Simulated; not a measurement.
# Single-point calculation, with input and output: Li2BrF

- system: Li2BrF (4 atoms in the cell)
- method: independent-particle optics of PBE with spin-orbit coupling bands, plane waves, PAW

The structure was built on a prototype by a generator; it need not be a known phase. The geometry comes from this level: r2SCAN. Figures and captions count atoms from 1; the log counts them from 0 in places.

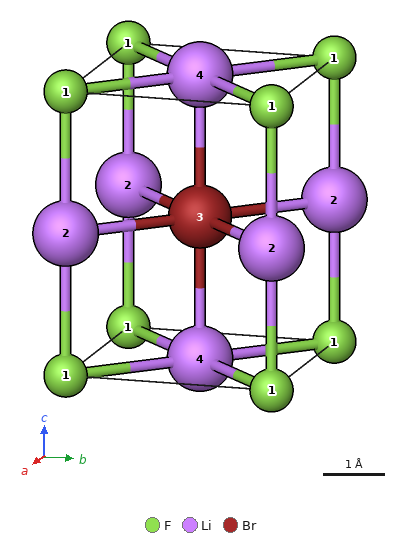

The input geometry (ball-and-stick view of the cell of the calculation, seen slightly off an axis; atoms are numbered from 1 in the order of the input).

**Input file**
```yaml
crystal:
  lattice:
    - [3.5524599019, 0.0, 0.0]
    - [0.0, 3.5524599019, 0.0]
    - [0.0, 0.0, 4.8232899083]
  atoms:
    - { symbol: F, position: [0.0, 0.0, 0.0] }
    - { symbol: Li, position: [0.0, 0.0, 0.5] }
    - { symbol: Br, position: [0.5, 0.5, 0.5] }
    - { symbol: Li, position: [0.5, 0.5, 0.0] }
kpoints:
  mp_grid: { grid: [4, 4, 4] }
hamiltonian:
  xc: pbe
scf:
  occupations: { method: fixed }
  n_extra_bands: 32
magnetization:
  noncollinear: true
  spin_orbit: true
output:
  optics: { e_range: [0, 21], de: 0.05, sigma: 0.1, bands: scf }
```

Run on 4 threads of Arm Neoverse V1, 24 GiB of memory available, shared host.

Launch command:
```bash
dft run input.yaml --threads 4 --pin off --max-ram 3686MiB --backend cpu --events-out ev --progress --plain --runs-dir out
```

**What the program printed**
```
scf.n_extra_bands = 32 over 20 filled bands (N_el = 20.0): the run solves 52 bands
Engine: dft, aarch64-unknown-linux-gnu
Pseudopotentials: kind: paw_fr
Pseudopotential: F, paw_fr, valence charge 7, recommended cutoff 420 eV (normal), F.paw#standard-fr
Pseudopotential: Li, paw_fr, valence charge 3, recommended cutoff 420 eV (normal), Li.paw#standard-fr
Pseudopotential: Br, paw_fr, valence charge 7, recommended cutoff 420 eV (normal), Br.paw#standard-fr
Functional definition: PBE
  parameter kappa = 0.804
  parameter beta = 0.06672455060314922
  exchange = pbe_x(kappa = kappa, mu = beta*pi^2/3)
  correlation = pbe_c(beta = beta)
non-collinear run that drives no moment, with spin-orbit: no starting moment large enough to seed its density (crystal.atoms[].spin), no starting occupations that ask for one, no magnetisation constraint and no magnetic field, so the semilocal B_xc is pinned to zero
Crystal: 4 atoms, lattice volume = 60.870 Å³
Basis set: ecut = 420 eV, 1181 PW (Γ)
Bands: 52, of which v1, the nominal top of the filled ones, is band 20 counted from 1 (19 counted from 0)
Symmetry: 16 space group operations + 16 with time reversal
Magnetic group: BNS 123.340 (UNI 1000), of the structure as read, at distance tolerance 3.9e-5 Å
k-points: 18 of 64
Projection manifold: j_resolved (fully-relativistic pseudo-atomic orbitals)
Non-local potential: F, projectors of the file, l = 0: 2, l = 1: 4, l = 2: 2
Non-local potential: Li, projectors of the file, l = 0: 3, l = 1: 4, l = 2: 2
Non-local potential: Br, projectors of the file, l = 0: 2, l = 1: 4, l = 2: 4
PAW form: soft (Blöchl's): semilocal exchange-correlation on the pseudo side does not see the compensation charge
PAW one-centre angular grid: F, 110 points (default); XC on 64 Gauss nodes
PAW one-centre angular grid: Li, 110 points (default); XC on 64 Gauss nodes
PAW one-centre angular grid: Br, 110 points (default); XC on 64 Gauss nodes
Initial density: superposition of atomic densities (chi_scale 0.1, normalization cell, long waves kept (reshape's long-wave potential 0.04 eV rms))
Initial wavefunctions: pseudopotential atomic-orbital guess
Functional: x = pbe(κ = 0.804, μ = 0.2195149727645171), c = pbe(β = 0.06672455060314922)
SCF iter   1: F=—  HF=-4007.671499 eV  |F-HF|=—  |Δ(HF+E_count)|=         —  Δρ=1.03e-1  dr2=5.76e0  dr2_m=0.00e0 (ungated)  ethr=3.10e-3  |M|=0.00e0 ∫|m|=0.00e0 μB  |m|>n=0.0e0 m-floor=0.0e0 τ_xc=0.0e0  β_m=0.30  ⟨swp⟩=5.2  Hψ=1757  notcnv=0  defer=496
preconditioner: auto → none  [insulator: Δε(μ)=3.297 eV  Ē_g=18.939 eV  n_scr=14 (ndim 8)  ℏωp=19.0 eV  f_vac=0.000  ε∞_Penn≈2.0]
SCF iter   2: F=—  HF=-4006.482611 eV  |F-HF|=—  |Δ(HF+E_count)|=    1.19e0  Δρ=3.70e-2  dr2=4.88e-1  dr2_m=0.00e0 (ungated)  ethr=3.10e-3  |M|=0.00e0 ∫|m|=0.00e0 μB  |m|>n=0.0e0 m-floor=0.0e0 τ_xc=0.0e0  β_m=0.28  ⟨swp⟩=2.6  Hψ=749  notcnv=0  defer=486
SCF iter   3: F=—  HF=-4006.417357 eV  |F-HF|=—  |Δ(HF+E_count)|=   6.53e-2  Δρ=1.96e-2  dr2=1.51e-1  dr2_m=0.00e0 (ungated)  ethr=2.44e-3  |M|=0.00e0 ∫|m|=0.00e0 μB  |m|>n=0.0e0 m-floor=0.0e0 τ_xc=0.0e0  β_m=0.57  ⟨swp⟩=2.2  Hψ=611  notcnv=0  defer=482
SCF iter   4: F=—  HF=-4006.427721 eV  |F-HF|=—  |Δ(HF+E_count)|=   1.04e-2  Δρ=4.74e-3  dr2=1.02e-2  dr2_m=0.00e0 (ungated)  ethr=7.55e-4  |M|=0.00e0 ∫|m|=0.00e0 μB  |m|>n=0.0e0 m-floor=0.0e0 τ_xc=0.0e0  β_m=0.60  ⟨swp⟩=2.2  Hψ=534  notcnv=0  defer=484
SCF iter   5: F=—  HF=-4006.426127 eV  |F-HF|=—  |Δ(HF+E_count)|=   1.59e-3  Δρ=3.45e-4  dr2=4.77e-5  dr2_m=0.00e0 (ungated)  ethr=5.08e-5  |M|=0.00e0 ∫|m|=0.00e0 μB  |m|>n=0.0e0 m-floor=0.0e0 τ_xc=0.0e0  β_m=0.67  ⟨swp⟩=2.1  Hψ=352  notcnv=0  defer=502
SCF iter   6: F=—  HF=-4006.426162 eV  |F-HF|=—  |Δ(HF+E_count)|=   3.57e-5  Δρ=1.15e-4  dr2=7.31e-6  dr2_m=0.00e0 (ungated)  ethr=2.38e-7  |M|=0.00e0 ∫|m|=0.00e0 μB  |m|>n=0.0e0 m-floor=0.0e0 τ_xc=0.0e0  β_m=0.72  ⟨swp⟩=2.1  Hψ=394  notcnv=0  defer=498
SCF iter   7: F=—  HF=-4006.426162 eV  |F-HF|=—  |Δ(HF+E_count)|=   5.35e-7  Δρ=3.03e-5  dr2=6.68e-7  dr2_m=0.00e0 (ungated)  ethr=3.66e-8  |M|=0.00e0 ∫|m|=0.00e0 μB  |m|>n=0.0e0 m-floor=0.0e0 τ_xc=0.0e0  β_m=0.81  ⟨swp⟩=2.1  Hψ=317  notcnv=0  defer=482
SCF iter   8: F=—  HF=-4006.426163 eV  |F-HF|=—  |Δ(HF+E_count)|=   6.53e-7  Δρ=9.83e-6  dr2=6.51e-8  dr2_m=0.00e0 (ungated)  ethr=3.34e-9  |M|=0.00e0 ∫|m|=0.00e0 μB  |m|>n=0.0e0 m-floor=0.0e0 τ_xc=0.0e0  β_m=0.88  ⟨swp⟩=2.3  Hψ=433  notcnv=0  defer=476
SCF iter   9: F=—  HF=-4006.426163 eV  |F-HF|=—  |Δ(HF+E_count)|=   1.51e-8  Δρ=1.25e-6  dr2=1.24e-9  dr2_m=0.00e0 (ungated)  ethr=3.25e-10  |M|=0.00e0 ∫|m|=0.00e0 μB  |m|>n=0.0e0 m-floor=0.0e0 τ_xc=0.0e0  β_m=0.92  ⟨swp⟩=2.0  Hψ=294  notcnv=0  defer=476
SCF iter  10: F=-4006.426163 eV  HF=-4006.426163 eV  |F-HF|=2.73e-12  |Δ(HF+E_count)|=  3.77e-10  Δρ=6.52e-8  dr2=1.90e-12  dr2_m=0.00e0 (ungated)  ethr=1.00e-12  |M|=0.00e0 ∫|m|=0.00e0 μB  |m|>n=0.0e0 m-floor=0.0e0 τ_xc=0.0e0  ⟨swp⟩=13.4  Hψ=3781  notcnv=0
SCF 1 converged in 10 iterations: F = -4006.426163 eV  dr2 = 1.90e-12
  greatest PAW one-centre occupation: 1.000 electrons in one spin orbital (limit 2), on the Li atom at site 3 (counted from 0), in its partial waves of l = 0
```

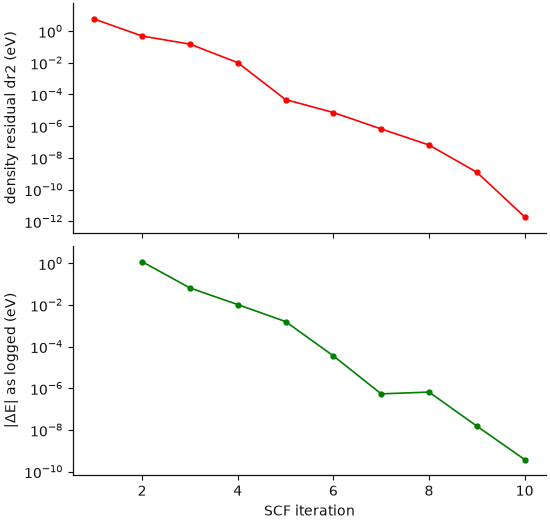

Convergence of the self-consistent field: density residual dr2 and size of the energy change against the SCF iteration. The residual falls at every step.

```
Optics k sum: 0 of 18 k-points
Optics k sum: 1 of 18 k-points
Optics k sum: 2 of 18 k-points
Optics k sum: 3 of 18 k-points
Optics k sum: 4 of 18 k-points
Optics k sum: 5 of 18 k-points
Optics k sum: 6 of 18 k-points
Optics k sum: 7 of 18 k-points
Optics k sum: 8 of 18 k-points
Optics k sum: 9 of 18 k-points
Optics k sum: 10 of 18 k-points
Optics k sum: 11 of 18 k-points
Optics k sum: 12 of 18 k-points
Optics k sum: 13 of 18 k-points
Optics k sum: 14 of 18 k-points
Optics k sum: 15 of 18 k-points
Optics k sum: 16 of 18 k-points
Optics k sum: 17 of 18 k-points
Optics k sum: 18 of 18 k-points
Optics k sum: 0 of 18 k-points
Optics k sum: 1 of 18 k-points
Optics k sum: 2 of 18 k-points
Optics k sum: 3 of 18 k-points
Optics k sum: 4 of 18 k-points
Optics k sum: 5 of 18 k-points
Optics k sum: 6 of 18 k-points
Optics k sum: 7 of 18 k-points
Optics k sum: 8 of 18 k-points
Optics k sum: 9 of 18 k-points
Optics k sum: 10 of 18 k-points
Optics k sum: 11 of 18 k-points
Optics k sum: 12 of 18 k-points
Optics k sum: 13 of 18 k-points
Optics k sum: 14 of 18 k-points
Optics k sum: 15 of 18 k-points
Optics k sum: 16 of 18 k-points
Optics k sum: 17 of 18 k-points
Optics k sum: 18 of 18 k-points
SCF converged after 10 iterations
Magnetization: |M| = 0.0000 μB,  M = (+0.0000, +0.0000, +0.0000) μB
Absolute magnetization: 0.0000 μB (∫|m|)
  site 0: m = (+0.0000, +0.0000, +0.0000) μB, |m| = 0.0000 μB  (R = 0.99 Å)
  site 1: m = (+0.0000, +0.0000, +0.0000) μB, |m| = 0.0000 μB  (R = 0.99 Å)
  site 2: m = (+0.0000, +0.0000, +0.0000) μB, |m| = 0.0000 μB  (R = 0.99 Å)
  site 3: m = (+0.0000, +0.0000, +0.0000) μB, |m| = 0.0000 μB  (R = 0.99 Å)
Free energy (F): -4006.426163 eV
Harris-Foulkes:  -4006.426163 eV  (|F-HF|=2.73e-12)
Internal energy: -4006.426163 eV  (E = F + TS)
E sigma→0 (E₀):  -4006.426163 eV
Fermi energy:    1.648029 eV
--- Per-component energies (eV) ---
  E_band       = -225.564163
  E_kinetic    = 385.313086
  E_local      = -1064.594410  (includes V_loc(G=0)·N_el)
  E_nonlocal   = 77.678568
  E_hartree    = 357.468479
  E_xc         = -368.003081
  E_vxc        = -236.306218  (∫ρ·V_xc dr)
  E_paw        = -2489.093039  (= ΣΔE_a)
  E_vpaw       = -102.594268  (= ΣTr[D̂ρ^β])
  E_aug_tail   = 0.002081  (compensation charges beyond the density's cutoff)
  E_ewald      = -905.197846
  E_smearing   = -0.000000  (= −TS)
  E_closure    = 0.000000  (closes the sum)
  Σ components = -4006.426163   (vs F -4006.426163, Δ=0.00e0)
--- Band table (eV; the first three rows and the last of 18) ---
  k-point 0: bands = ["-42.1235", "-42.1235", "-42.0918", "-42.0918", "-17.9055", "-17.9055", "-11.9918", "-11.9918", "-1.3308", "-1.3308", "0.2869", "0.2869", "0.4084", "0.4084", "1.0419", "1.0419", "1.3480", "1.3480", "1.5327", "1.5327", "7.1751", "7.1751", "9.9133", "9.9133", "10.1276", "10.1276", "13.3984", "13.3984", "14.9038", "14.9038", "14.9165", "14.9165", "15.3482", "15.3482", "15.4151", "15.4151", "16.3637", "16.3637", "16.4201", "16.4201", "17.2912", "17.2912", "17.3816", "17.3816", "17.9203", "17.9203", "18.6637", "18.6637", "20.5069", "20.5069", "24.1478", "24.1478"]
  k-point 1: bands = ["-42.1233", "-42.1233", "-42.0919", "-42.0919", "-17.9049", "-17.9049", "-12.0149", "-12.0149", "-1.0569", "-1.0569", "0.4120", "0.4120", "0.5177", "0.5177", "0.7401", "0.7401", "1.1745", "1.1745", "1.4105", "1.4105", "7.9722", "7.9722", "10.0832", "10.0832", "10.1210", "10.1210", "12.6789", "12.6789", "13.5617", "13.5617", "13.5753", "13.5753", "15.3323", "15.3323", "15.4742", "15.4742", "15.9627", "15.9627", "16.0727", "16.0727", "17.4624", "17.4624", "18.0812", "18.0812", "18.0903", "18.0903", "21.4882", "21.4882", "23.7369", "23.7369", "24.7438", "24.7438"]
  k-point 2: bands = ["-42.1231", "-42.1231", "-42.0921", "-42.0921", "-17.9044", "-17.9044", "-12.0378", "-12.0378", "-0.6426", "-0.6426", "0.2890", "0.2890", "0.6348", "0.6348", "0.6709", "0.6709", "0.9268", "0.9268", "1.2445", "1.2445", "9.5635", "9.5635", "9.9575", "9.9575", "10.2860", "10.2860", "11.0394", "11.0394", "13.0312", "13.0312", "13.0430", "13.0430", "14.2730", "14.2730", "14.5377", "14.5377", "15.9169", "15.9169", "16.0259", "16.0259", "17.5500", "17.5500", "20.9861", "20.9861", "21.0003", "21.0003", "22.7485", "22.7485", "22.7693", "22.7693", "23.9934", "23.9934"]
  k-point 17: bands = ["-42.1213", "-42.1213", "-42.0892", "-42.0892", "-17.8366", "-17.8366", "-11.3600", "-11.3600", "-1.3086", "-1.3086", "-1.0344", "-1.0344", "0.0006", "0.0006", "0.0347", "0.0347", "0.3973", "0.3973", "0.4130", "0.4130", "9.6156", "9.6156", "9.6227", "9.6227", "9.8621", "9.8621", "12.1163", "12.1163", "12.2198", "12.2198", "15.1716", "15.1716", "15.4932", "15.4932", "15.6889", "15.6889", "18.0013", "18.0013", "18.0073", "18.0073", "19.4879", "19.4879", "19.5161", "19.5161", "21.5081", "21.5081", "22.8417", "22.8417", "23.1301", "23.1301", "24.2241", "24.2241"]
```

**File optics_head.txt**
```
# E[eV]	eps2_xx	eps2_yy	eps2_zz	eps2_xy	eps2_xz	eps2_yz	eps1_xx	eps1_yy	eps1_zz	eps1_xy	eps1_xz	eps1_yz	loss_summed_bands_xx	loss_summed_bands_yy	loss_summed_bands_zz
# format = dft-optics/6
# eps_inf(xx yy zz) = 2.981276 2.981276 2.847136
# eps_inf_bands = summed_by_request
# eps_inf_summed_bands(xx yy zz) = 2.981276 2.981276 2.847136
# k_sum = mesh_cells
# eps2_relative_error = 0.0025
# eps_inf_relative_error = 0.0037
# f_sum_n_eff(xx yy zz) = 10.824674 10.824674 10.999662 of n_electrons = 20.000000
# f_sum_n_eff_momentum_only(xx yy zz) = 10.319673 10.319673 10.433130
# loss_f_sum_n_eff(xx yy zz) = 10.825392 10.825392 10.999581
# perfect_screening_sum(xx yy zz) = 0.664573 0.664573 0.648770
# perfect_screening_sum_on_rows(xx yy zz) = 0.664573 0.664573 0.648770
# the maxima of the summed bands' own loss function (the loss_summed_bands columns) are measured between the rows too: peak_sampling_summed_bands says what part of their heights the rows count for, and missed_extrema_summed_bands lists those of which they count for under four fifths, the half width
# peak_sampling_summed_bands_xx(least_part_sampled least_sampled_at_ev n_extrema n_missed) = 9.987426e-1 11.181423406169722 16 0
# peak_sampling_summed_bands_yy(least_part_sampled least_sampled_at_ev n_extrema n_missed) = 9.987426e-1 11.18142340616972 16 0
# peak_sampling_summed_bands_zz(least_part_sampled least_sampled_at_ev n_extrema n_missed) = 9.976543e-1 10.313671003608048 15 0
# n_bands = 52
# the loss_summed_bands columns' heights are not shown to be converged in n_bands (the SCF's count)
# valid_up_to_ev = 20.477460
# least_direct_gap_ev = 5.482460e0 at k(fractional) = 0.000000 -0.500000 -0.500000, k_point = 8, channel = 0, bands = 19 20 (counted from 0)
# evaluated_top_ev = 69.150000
# all_electron_strengths = true
```

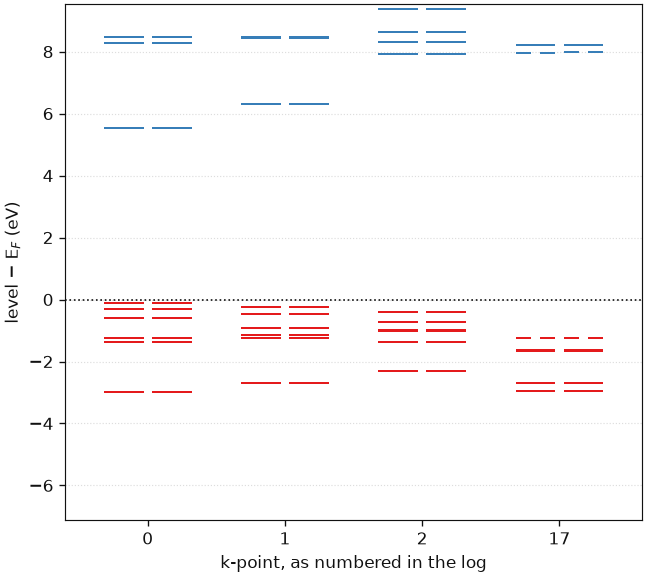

Kohn–Sham levels near the Fermi level (dotted) at the few k-points that the log prints; levels within 0.02 eV of each other stand side by side. Among these points the highest filled and lowest empty levels are 5.64 eV apart; the gap on the full mesh, 5.48 eV, has an edge at a point that isn't printed.

**Key numbers**

- outcome: converged
- space group (tolerance 0.01 Å): P4/mmm (123)
- electrons treated: 20
- free energy: −4006.4262 eV
- Fermi energy: 1.648 eV
- gap on the k-point mesh: 5.48 eV
- net moment of the cell: 0.00 μB
- integrated absolute moment: 0.00 μB
- wall time: 39 s (CPU time 1.7 min)
- peak memory: 0.74 GiB
